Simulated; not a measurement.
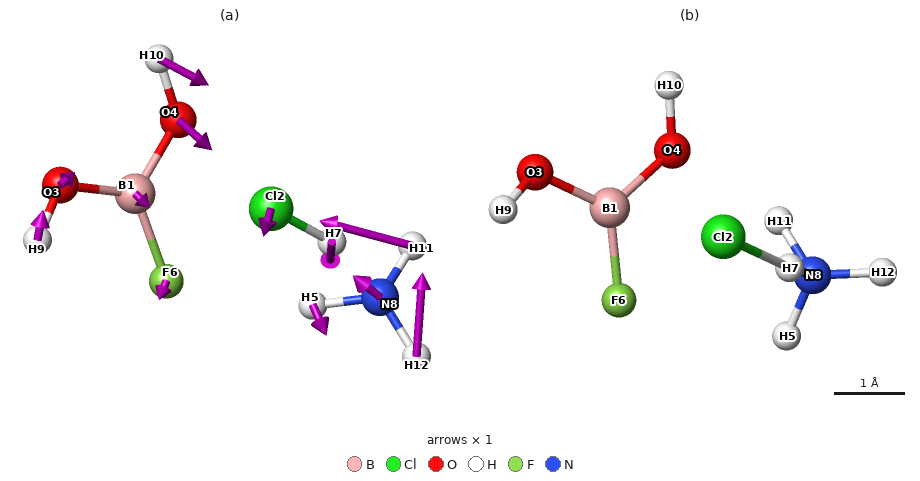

The structure of BNH$_{6}$O$_{2}$ClF before (left) and after (right) a relaxation, at one scale. The purple arrows give the displacements, at their true length.

The picture is a ball-and-stick view, seen from a free direction.

The run was meant to prepare an end point of a later path (reaction) calculation, from a guessed geometry; whether the relaxed structure still is that end point isn't judged here.

Computed with RKS B3LYP/6-31G. Set-up: no spin polarisation; force threshold 0.03 eV/Å; at most 50 steps.

Q: Describe what moved and what it gained.

A: The largest move after the best rigid fit is that of H11, 1.44 Å. By element the largest moves are H 1.44 Å, O 0.66 Å, N 0.57 Å, Cl 0.43 Å, F 0.31 Å, B 0.30 Å. Among the contacts that change: H7–N8 2.301 → 1.114 Å, Cl2–H7 1.338 → 1.854 Å, B1–Cl2 3.164 → 2.879 Å, B1–O4 1.364 → 1.396 Å. New bonds form: H7–N8 (2.30 → 1.11 Å). Among the angles between lasting bonds that change: H5–N8–H11 113.5° → 109.1°, O3–B1–F6 120.1° → 123.7°, O4–B1–F6 116.7° → 113.4°. After 22 accepted moves (25 points after the start) the energy has fallen by 0.927 eV. The largest force component goes from 0.44 to 0.023 eV/Å. The line search rejected the trial steps at points 11, 14, 19 of the run, counted from 0. Cost: 2.3 min on 1 thread of Arm Neoverse V1, with other jobs on the host, peak memory 0.2 GiB.
